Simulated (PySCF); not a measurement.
**C₉H₁₀FP (SMILES CC/C=P\c1cccc(F)c1): density, localisation and related maps**

The calculation's input:

```
{"job": {"kind": "nmr", "xc": "PBE0", "basis": "pcSseg-1"}, "charge": 0, "multiplicity": 1}
C      2.733335    -0.905832     0.717200
C      1.857560    -0.771775    -0.530345
C      1.942532     0.602750    -1.103165
P      0.772636     1.787795    -1.263882
C     -0.692401     0.989855    -0.485652
C     -1.786955     0.628418    -1.264612
C     -2.907745     0.063611    -0.682050
C     -2.960652    -0.134526     0.687177
C     -1.872402     0.246247     1.451666
F     -1.915098     0.062011     2.789278
C     -0.742795     0.809067     0.892188
H      2.380971    -0.239458     1.501256
H      3.766693    -0.652162     0.490325
H      2.700361    -1.926570     1.091256
H      2.209553    -1.484717    -1.283233
H      0.825939    -1.025303    -0.279840
H      2.921250     0.873385    -1.484442
H     -1.750824     0.785438    -2.333306
H     -3.749783    -0.221864    -1.294804
H     -3.825274    -0.569368     1.162659
H      0.084178     1.099942     1.522435
```

Command:

```sh
OMP_NUM_THREADS=1 python probes_run.py task.json out
```

Geometry: GFN2-xTB.

Theory: PBE0/pcSseg-1, SCF density, gas phase, non-relativistic (PySCF 2.14.0).

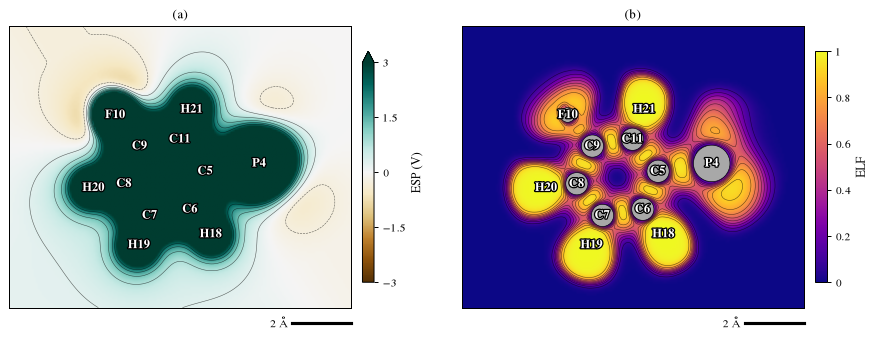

Figure 1. (a) electrostatic potential; (b) ELF on the plane of atoms C9, C8 and H20. Grey discs cover the atomic cores in the ELF map.

**What do the fields say about this system?**

- The section cuts through P, C, F and H sites.
- C–F (1.35 Å): the ELF peaks at about 0.85 between the atoms (a polar covalent bond).
- C–C (1.38 Å): the ELF peaks at about 0.95 between the atoms: localised, covalent bonding.
- C–H (1.08 Å): the ELF climbs to about 1 towards the hydrogen, as it does in any bond to H: a covalent bond by its length.
- C–P (1.84 Å): the ELF peaks at about 0.95 between the atoms: a covalent bond.
- The ELF also peaks beside P4 and F10, away from the bonds: lone-pair regions.
- In this plane, outside the dense part of the molecule, the potential is most negative (−0.8 V) near F10.

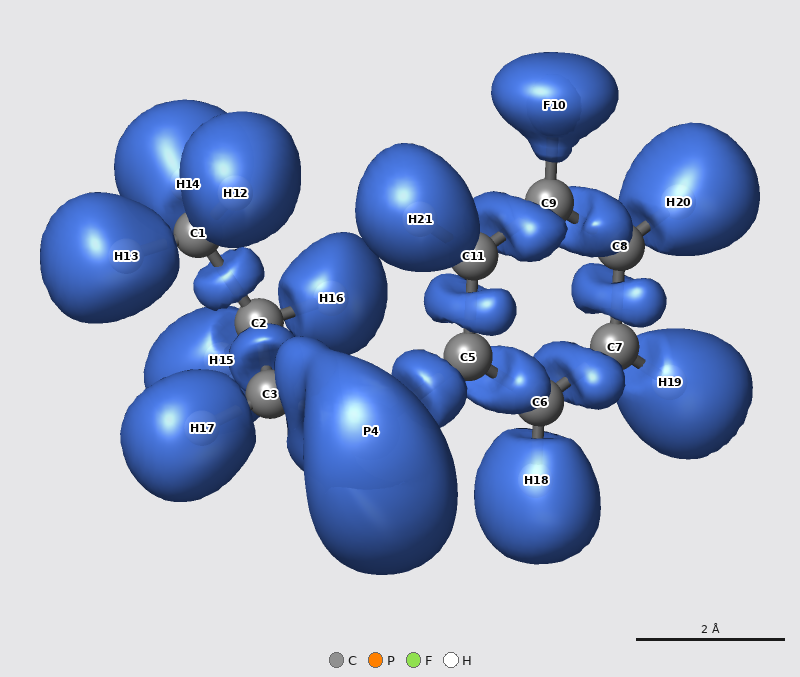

Figure 2. Isosurface of the electron localisation function at 0.75 (blue), seen across its widest extent. Only the valence region is drawn (cores and ρ < 0.01 e/Å³ removed).

**What do the ELF domains correspond to?**

The surface consists of eight regions between bonded C–C atoms (shared pairs), one region between bonded C–P atoms (shared pairs), ten regions around hydrogen nuclei, one region on F in which the atom's valence shell and bonds are merged and one region on P in which the atom's valence shell and bonds are merged.

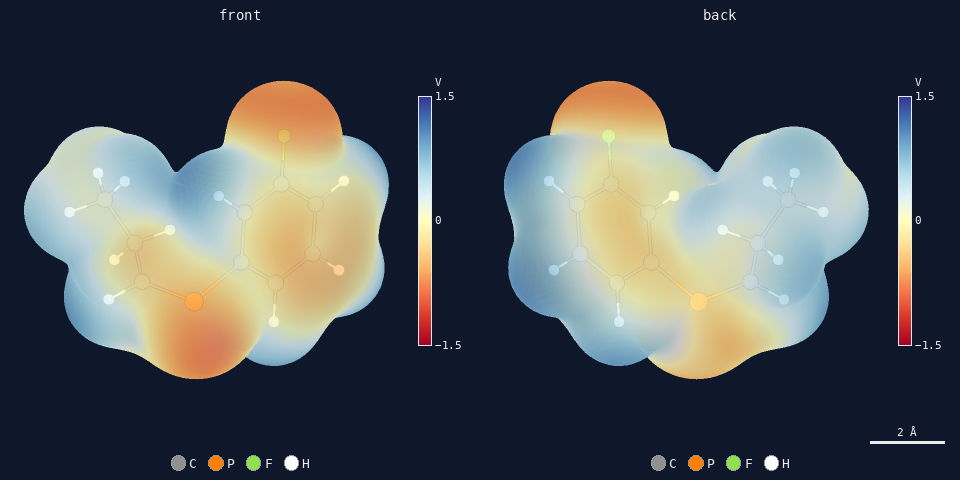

Figure 3. The electrostatic potential painted on the density surface at 0.002 e/bohr³, seen from the front and from behind; red is negative and blue positive.

**Which sites attract a positive test charge, and which a negative one?**

A positive charge is drawn to the negative regions and a negative charge to the positive ones. The most negative region (about −0.8 V) lies over P4, the most positive (about +1.1 V) over H19, H20 and H21.

**How polar is the molecule by this calculation?**

Its dipole moment is 1.79 D.

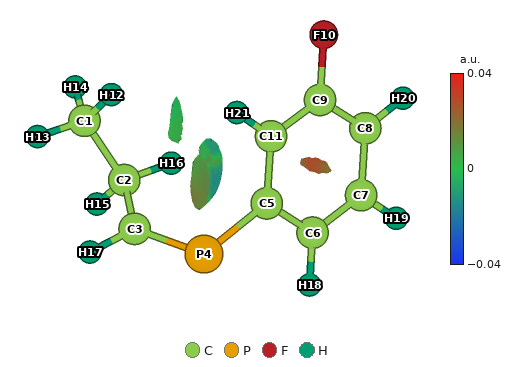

Figure 4. Non-covalent interaction (NCI) plot: the surface where the reduced density gradient is 0.5, for densities under 0.05 a.u., coloured by sign(λ₂)ρ; seen across its widest extent.

**Which non-covalent interactions does the plot reveal?**

- Between H16 on one side and C5 and C11 on the other: a weak contact, attractive (blue-green) on one side and crowded (olive to red) on the other
- Between H21 and C11 on one side and H12 and C1 on the other: a weak contact (green)
- Inside the ring or cage of C5, C6, C7, C8, C9 and C11: steric crowding (red)

The PBE0/pcSseg-1 NMR shielding run behind this (21 atoms in its input) needed 72 s (wall time) on one thread of Arm Neoverse V1, with a peak memory of 1.1 GiB. The host was shared with other jobs.
